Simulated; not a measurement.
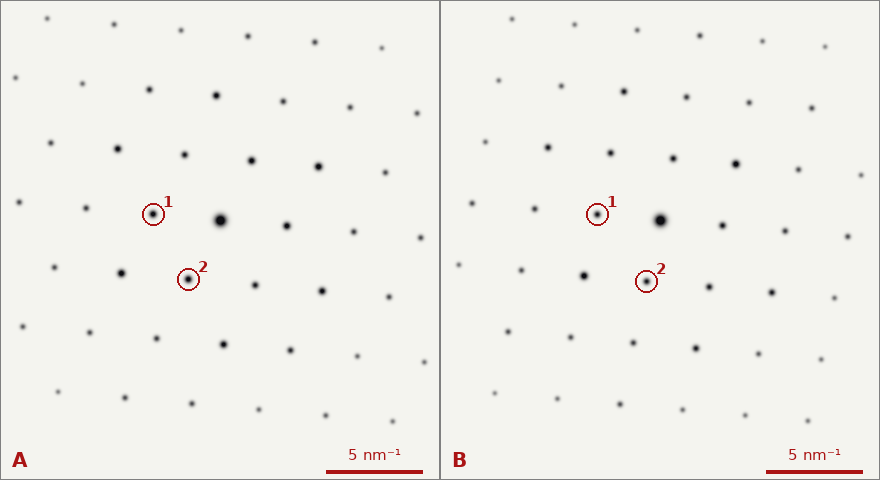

Kinematic electron diffraction patterns (200 kV, B = 0.5 Å², same scale) along [100] of the run's own cell, for the start and the end of one relaxation of Be2Pd with the program, DFT PBE, scalar-relativistic, plane waves, PAW. k mesh 8×8×12. The start is a generated model structure, and the relaxation ends in the nearest stationary point of its symmetry, not necessarily the ground state. Spot 1 is 0 -1 -1 and spot 2 is 0 1 -1 in both.

Start structure:

```
Be Pd
1.0
     5.15341    0.00000    0.00000
     0.00000    5.15341    0.00000
     0.00000    0.00000    3.40777
Be Pd
4 2
Direct
  0.30434 0.30434 0.00000
  0.19566 0.80434 0.50000
  0.69566 0.69566 0.00000
  0.80434 0.19566 0.50000
  0.00000 0.00000 0.00000
  0.50000 0.50000 0.50000
```

Q: Which pattern belongs to the start structure, and which to the relaxed one?

A: A is the start: its cell gives d(1) = 2.843 Å, d(2) = 2.843 Å and an angle of 67.0°. B is the relaxed structure, with d(1) = 3.038 Å (+6.9 %), d(2) = 3.038 Å (+6.9 %) and 82.8°.

Q: Name reflections whose intensity changes strongly on relaxation.

A: 0 4 0 goes from 33 to 11 % of the strongest spot; 0 1 -1 goes from 85 to 48 % of the strongest spot.

Q: What did the relaxation do to the structure and the energy?

A: The volume changed by -5.6 % to 14.24 Å³ an atom; with the mean shift removed, the atoms moved by up to 0.21 Å relative to the cell; the space group stayed P4_2/mnm (No. 136); the free energy fell by 93 meV an atom. Relaxed cell: a = 4.592 Å, b = 4.592 Å, c = 4.051 Å, α = 90.00°, β = 90.00°, γ = 90.00°.

Time and hardware: the PBE cell relaxation behind this (6 atoms in its input) needed 87 s (wall time) on one thread of Intel Xeon 6975P-C (Granite Rapids), with a peak memory of 0.54 GiB. The command was `dft run input.yaml --threads 1 --pin off --max-ram 2560MiB --backend cpu --events-out ev --progress --plain --runs-dir out`. The host was shared with other jobs. The program was a development build.
